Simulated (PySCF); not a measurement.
# 4-vinylphenol: runs on many settings, part 2 of 2

PySCF 2.14.0. Atoms count from 0. Earlier steps stand in the parts before.

**6. Indirect couplings: OPBE/3-21G**

The job: settings as JSON, then the geometry in Å.

```
{"job": {"kind": "j", "xc": "OPBE", "basis": "3-21G", "scf": {"aux": "def2-universal-jkfit"}}, "charge": 0, "multiplicity": 1}
C      2.979463    -0.796642    -0.004515
C      2.045778    -0.014945    -0.534741
C      0.648472     0.078282    -0.133504
C     -0.189919     0.975983    -0.800183
C     -1.519464     1.107251    -0.463554
C     -2.055135     0.333516     0.561735
O     -3.370854     0.488165     0.869668
C     -1.235429    -0.565336     1.235419
C      0.095275    -0.689218     0.891466
H      3.989581    -0.791770    -0.376750
H      2.784439    -1.469159     0.813161
H      2.318814     0.638205    -1.355353
H      0.213872     1.583548    -1.597508
H     -2.163914     1.801258    -0.979403
H     -3.610502    -0.103568     1.593039
H     -1.646485    -1.168795     2.034957
H      0.709009    -1.394746     1.429435
```

Level: OPBE/3-21G indirect spin-spin coupling, non-relativistic, gas phase.

Standard output:

```text
final grid: 143848 points
cycle   1  E = -382.4790176762  dE =  1.176e+00  |g| = 6.197e-01  |ddm| = 4.810e+00
cycle   2  E = -382.3704231193  dE =  1.086e-01  |g| = 9.742e-01  |ddm| = 1.843e+00
cycle   3  E = -382.5560041459  dE = -1.856e-01  |g| = 1.810e-01  |ddm| = 1.189e+00
cycle   4  E = -382.5640621262  dE = -8.058e-03  |g| = 3.602e-02  |ddm| = 2.753e-01
cycle   5  E = -382.5642466450  dE = -1.845e-04  |g| = 2.269e-02  |ddm| = 6.446e-02
cycle   6  E = -382.5643852065  dE = -1.386e-04  |g| = 6.690e-03  |ddm| = 3.674e-02
cycle   7  E = -382.5643992280  dE = -1.402e-05  |g| = 1.903e-03  |ddm| = 1.066e-02
cycle   8  E = -382.5644002103  dE = -9.824e-07  |g| = 4.401e-04  |ddm| = 2.722e-03
cycle   9  E = -382.5644002537  dE = -4.336e-08  |g| = 1.891e-04  |ddm| = 7.400e-04
cycle  10  E = -382.5644002643  dE = -1.064e-08  |g| = 6.721e-05  |ddm| = 3.215e-04
cycle  11  E = -382.5644002651  dE = -7.741e-10  |g| = 4.231e-05  |ddm| = 1.230e-04
cycle  12  E = -382.5644002656  dE = -5.169e-10  |g| = 8.337e-06  |ddm| = 6.348e-05
converged SCF energy = -382.5644002656

Indirect spin-spin couplings (Hz)
  i      j    bonds     total        FC       PSO       DSO        SD
  0 C    9 H    1    110.921   109.777     0.459     0.685         -
  0 C   10 H    1    107.152   105.954     0.451     0.747         -
  0 C   11 H    2     -5.155    -3.580    -1.114    -0.461         -
  0 C   12 H    4     -0.729    -0.655     0.176    -0.250         -
  0 C   13 H    5      0.229     0.387     0.095    -0.254         -
  0 C   14 H    7     -0.287    -0.180     0.052    -0.160         -
  0 C   16 H    4     -0.745    -0.788    -0.203     0.246         -
  1 C    9 H    2     -4.914    -3.245    -1.198    -0.471         -
  1 C   10 H    2     -6.423    -4.698    -1.270    -0.455         -
  1 C   11 H    1    106.137   104.766     0.360     1.011         -
  1 C   12 H    3      4.275     4.257    -0.133     0.151         -
  1 C   13 H    4     -0.216    -0.071     0.114    -0.260         -
  1 C   16 H    3      2.851     2.976    -0.178     0.053         -
  2 C    9 H    3      8.638     8.999     0.035    -0.396         -
  2 C   10 H    3      5.243     5.371    -0.183     0.056         -
  2 C   11 H    2     -0.812    -0.403    -0.352    -0.057         -
  2 C   12 H    2     -2.802    -1.828    -0.808    -0.166         -
  2 C   13 H    3      4.912     5.306     0.025    -0.419         -
  2 C   14 H    5     -0.526    -0.313     0.070    -0.283         -
  2 C   15 H    3      4.326     4.725     0.014    -0.412         -
  2 C   16 H    2     -3.401    -2.443    -0.804    -0.155         -
  3 C    9 H    4     -0.780    -0.687     0.166    -0.259         -
  3 C   10 H    4     -1.072    -0.971     0.153    -0.253         -
  3 C   11 H    3      3.694     3.716    -0.223     0.200         -
  3 C   12 H    1    107.559   106.183     0.297     1.079         -
  3 C   13 H    2     -3.753    -2.635    -0.831    -0.287         -
  3 C   14 H    4      1.027     1.326     0.136    -0.434         -
  3 C   15 H    4     -1.329    -1.055     0.137    -0.410         -
  3 C   16 H    3      4.818     5.202     0.079    -0.463         -
  4 C    9 H    5      0.547     0.694     0.082    -0.229         -
  4 C   10 H    5      0.324     0.460     0.059    -0.195         -
  4 C   11 H    4     -0.413    -0.311     0.085    -0.186         -
  4 C   12 H    2     -2.855    -1.780    -0.829    -0.246         -
  4 C   13 H    1    109.451   107.831     0.528     1.092         -
  4 C   14 H    3      5.985     6.683     0.008    -0.707         -
  4 C   15 H    3      2.571     2.908     0.146    -0.482         -
  4 C   16 H    4     -1.833    -1.551     0.121    -0.404         -
  5 C    9 H    6     -0.712    -0.563     0.047    -0.196         -
  5 C   10 H    6     -0.585    -0.509     0.037    -0.114         -
  5 C   11 H    5      0.207     0.346     0.059    -0.197         -
  5 C   12 H    3      6.168     6.499     0.067    -0.398         -
  5 C   13 H    2     -5.423    -4.570    -0.718    -0.135         -
  5 C   14 H    2     -2.169    -1.014    -0.747    -0.408         -
  5 C   15 H    2     -4.052    -3.147    -0.758    -0.147         -
  5 C   16 H    3      5.691     6.010     0.072    -0.390         -
  6 O    9 H    7      0.251     0.177    -0.023     0.098         -
  6 O   10 H    7      0.227     0.167    -0.017     0.077         -
  6 O   12 H    4     -1.012    -1.113    -0.075     0.176         -
  6 O   13 H    3     -0.716    -0.859     0.180    -0.037         -
  6 O   14 H    1    -35.681   -27.158    -7.892    -0.631         -
  6 O   15 H    3     -0.524    -0.913     0.380     0.009         -
  7 C    9 H    5      0.216     0.369     0.092    -0.245         -
  7 C   10 H    5      0.310     0.330     0.042    -0.061         -
  7 C   12 H    4     -1.659    -1.386     0.136    -0.409         -
  7 C   13 H    3      2.966     3.298     0.152    -0.485         -
  7 C   14 H    3      1.384     1.745    -0.570     0.209         -
  7 C   15 H    1    104.470   102.671     0.680     1.120         -
  7 C   16 H    2     -3.393    -2.342    -0.823    -0.227         -
  8 C    9 H    4     -1.115    -0.969     0.128    -0.273         -
  8 C   10 H    4     -0.848    -0.961    -0.197     0.311         -
  8 C   11 H    3      3.759     4.028     0.144    -0.413         -
  8 C   12 H    3      4.520     4.892     0.095    -0.467         -
  8 C   13 H    4     -1.547    -1.277     0.141    -0.411         -
  8 C   14 H    4     -0.316    -0.182     0.112    -0.247         -
  8 C   15 H    2     -4.191    -3.050    -0.888    -0.252         -
  8 C   16 H    1    106.958   105.539     0.310     1.109         -
  9 H   10 H    2     -6.976    -5.259     1.499    -3.216         -
  9 H   11 H    3      8.589     9.263    -0.217    -0.457         -
  9 H   13 H    6     -0.537     0.001     0.323    -0.860         -
  9 H   14 H    8     -0.322     0.113     0.246    -0.681         -
  9 H   15 H    6     -0.590    -0.048     0.330    -0.872         -
  9 H   16 H    5     -0.411     0.200     0.294    -0.905         -
 10 H   11 H    3     11.154    13.687     0.596    -3.129         -
 10 H   12 H    5     -0.391     0.334     0.447    -1.172         -
 10 H   13 H    6     -0.698    -0.104     0.355    -0.948         -
 10 H   16 H    5      1.595    -0.225    -1.183     3.003         -
 11 H   12 H    4      0.565    -0.676    -0.792     2.034         -
 11 H   13 H    5     -0.276     0.102     0.305    -0.683         -
 11 H   14 H    7     -0.642    -0.043     0.352    -0.952         -
 11 H   15 H    5     -0.281     0.513     0.504    -1.298         -
 11 H   16 H    4     -1.491    -0.430     0.607    -1.667         -
 12 H   13 H    3      6.711     7.002    -0.096    -0.195         -
 12 H   14 H    5     -0.545     0.561     0.577    -1.683         -
 12 H   15 H    5     -0.739     0.418     0.650    -1.808         -
 13 H   14 H    4     -2.016    -0.065     0.710    -2.661         -
 13 H   15 H    4      0.541     1.785     0.698    -1.942         -
 13 H   16 H    5     -0.604     0.543     0.650    -1.797         -
 14 H   15 H    4      1.515     0.026    -0.923     2.413         -
 14 H   16 H    5     -0.391     0.088     0.320    -0.799         -
 15 H   16 H    3      6.670     6.897    -0.174    -0.054         -
```

Run time: 11 s. Hardware: 1 thread of Arm Neoverse V2, shared host; peak memory 0.49 GiB.

This basis has no tight s functions, so the Fermi-contact terms are rough.

Beyond four bonds or across contacts, the largest of 1 Hz or more: H10–H16 1.6 Hz.

A choice of the couplings up to four bonds, sorted by the number of bonds, with means over like pairs; isotopes 13C, 1H, 17O:

| pair | bonds | J (Hz) | Fermi contact (Hz) | dihedral (°) |
| --- | --- | --- | --- | --- |
| C0–H9 | 1 | 110.9 | 109.8 | – |
| C3–H12 | 1 | 107.3 | 105.9 | – |
| C0–H10 | 1 | 107.2 | 106.0 | – |
| C4–H13 | 1 | 107.0 | 105.3 | – |
| C1–H11 | 1 | 106.1 | 104.8 | – |
| O6–H14 | 1 | -35.7 | -27.2 | – |
| H9–H10 | 2 | -7.0 | -5.3 | – |
| C1–H10 | 2 | -6.4 | -4.7 | – |
| C0–H11 | 2 | -5.2 | -3.6 | – |
| C1–H9 | 2 | -4.9 | -3.2 | – |
| C5–H13 | 2 | -4.7 | -3.9 | – |
| C3–H13 | 2 | -4.0 | -2.8 | – |
| C4–H12 | 2 | -3.1 | -2.1 | – |
| C2–H12 | 2 | -3.1 | -2.1 | – |
| C5–H14 | 2 | -2.2 | -1.0 | – |
| H10–H11 | 3 | 11.2 | 13.7 | 180 |
| C2–H9 | 3 | 8.6 | 9.0 | 180 |
| H9–H11 | 3 | 8.6 | 9.3 | 0 |
| H12–H13 | 3 | 6.7 | 6.9 | 0 |
| C5–H12 | 3 | 5.9 | 6.3 | -180 |
| C2–H10 | 3 | 5.2 | 5.4 | 0 |
| C3–H16 | 3 | 4.7 | 5.0 | 180 |
| C2–H13 | 3 | 4.6 | 5.0 | 180 |
| C3–H11 | 3 | 3.7 | 3.9 | – |
| C4–H16 | 4 | -1.7 | -1.5 | – |
| C3–H15 | 4 | -1.4 | -1.2 | – |

The spin-dipole term was not solved, so all couplings lack that part.

The response was solved for the nuclei of H alone, so couplings that need other nuclei can be missing.

Quadrupole couplings from the field gradients of the same density:

| atom | isotope | eQq/h (MHz) | η |
| --- | --- | --- | --- |
| O6 | 17O | -9.513 | 0.83 |

Joined with the shifts from before (PBE0/pcSseg-1, scaled to CDCl3 for protons on carbon, raw for the others), the couplings predict the line list below for 300 MHz.

1H NMR δ 7.32 (d, J = 6.7 Hz, 2H), 6.63 (d, J = 6.7 Hz, 2H), 6.45 (dd, J = 11.2, 8.6 Hz, 1H), 5.78 (dd, J = 11.2, 7.0 Hz, 1H), 5.22 (dd, J = 8.6, 7.0 Hz, 1H), 4.28 (br s, 1H). The letters are first-order; like nuclei with unlike couplings give more lines.

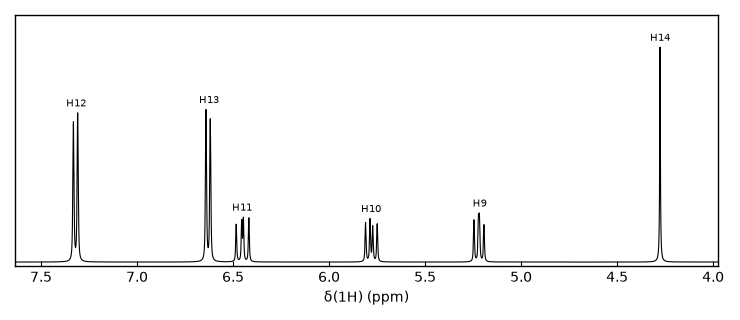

Simulated proton spectrum at 300 MHz, by exact diagonalisation of each spin system; lines 1.2 Hz wide, exchangeable protons uncoupled.

**7. Results**

The summary covers parts 1 to 2.

| quantity | value |
| --- | --- |
| 13C shifts against TMS (PBE0/pcSseg-1, means over atoms taken as alike) | 163.7, 144.0, 133.8, 133.6, 118.9, 114.8 ppm |
| 1H shifts against TMS (PBE0/pcSseg-1, means over atoms taken as alike) | 7.65, 6.92, 6.73, 6.02, 5.42, 4.28 ppm |
| 17O shifts against H2O (PBE0/pcSseg-1) | 128.0 ppm |
| lowest singlet (PBE0/def2-SVPD) | 4.63 eV (268 nm), f = 0.139 |
| brightest single state of those computed | state 2, 4.96 eV, f = 0.316 |
| lowest triplet | 3.08 eV |
| largest coupling of the table (OPBE/3-21G) | 1J(C,H) C0–H9, 110.9 Hz |
| property runs in this session | 5, of which 2 failed and 0 gave unsound results |

What this shows: Single values in the summary come from the first sound run of each kind (PBE0/pcSseg-1; PBE0/def2-SVPD; OPBE/3-21G), which need not be the best level. NICS(1)zz of -25 ppm above the planar ring from C2 marks a diatropic (aromatic) ring current. The first singlet state (HOMO→LUMO 0.57, HOMO→LUMO+1 0.34) lies at 4.63 eV and is bright; of the 6 states computed, the strongest absorption comes from state 2 at 4.96 eV. The lowest triplet lies 1.55 eV below the lowest singlet (triplets in Tamm-Dancoff, singlets in full TDDFT). The basis of OPBE/3-21G has no polarisation functions, so its couplings are far from converged. In the run at OPBE/3-21G, the largest coupling of the table is C0–H9, 110.9 Hz, of which the Fermi-contact term gives 109.8 Hz. Couplings across rotatable bonds belong to this one conformer; where others are populated, the observed values are averages. Couplings from bases without tight functions are rough.
